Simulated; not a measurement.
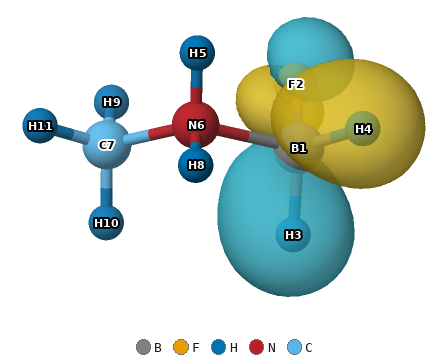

Figure. CH7BFN. The HOMO at ±0.15 Å⁻³ᐟ² (yellow and cyan are the two phases), seen from one side.

The reactant side of a reaction path; geometry: PBE0-D4/def2-TZVP.

The calculation used an electronic-structure code, RKS PBE0-D4/def2-TZVPP.

Input

```
crystal:
  periodic: [false, false, false]
  atoms:
    - {symbol: B, position_ang: [-0.488411, -0.173063, -1.255369]}
    - {symbol: F, position_ang: [-0.839456, -1.503320, -1.003675]}
    - {symbol: H, position_ang: [0.604423, -0.040485, -1.777908]}
    - {symbol: H, position_ang: [-1.377770, 0.481315, -1.770092]}
    - {symbol: H, position_ang: [-1.210082, 0.400508, 0.713522]}
    - {symbol: N, position_ang: [-0.313249, 0.481719, 0.241207]}
    - {symbol: C, position_ang: [0.741324, -0.154063, 1.045620]}
    - {symbol: H, position_ang: [-0.129309, 1.473807, 0.125134]}
    - {symbol: H, position_ang: [0.523109, -1.218124, 1.108099]}
    - {symbol: H, position_ang: [1.689771, -0.024818, 0.526882]}
    - {symbol: H, position_ang: [0.799650, 0.276425, 2.046480]}
basis:
  gaussian: {orbitals: def2-TZVPP}
hamiltonian: {xc: pbe0, dispersion: d4}
output: {orbitals: {seedname: orbitals}}
```

Command:

```sh
dft run in.yaml --threads 4 --pin off --events-out ev --progress --plain --max-ram 9574MiB
```

**What is the character of this orbital?**

By Hirshfeld shares it lies mainly on B1 (about 30 %), H4 (about 25 %), H3 (about 20 %) and F2 (about 20 %). Its energy is −7.38 eV.

The PBE0-D4/def2-TZVPP run behind this (11 atoms in its input) took 1.8 s (wall time) on 4 threads of Arm Neoverse V1. The host was shared, so the time is rough. The program was a development build.
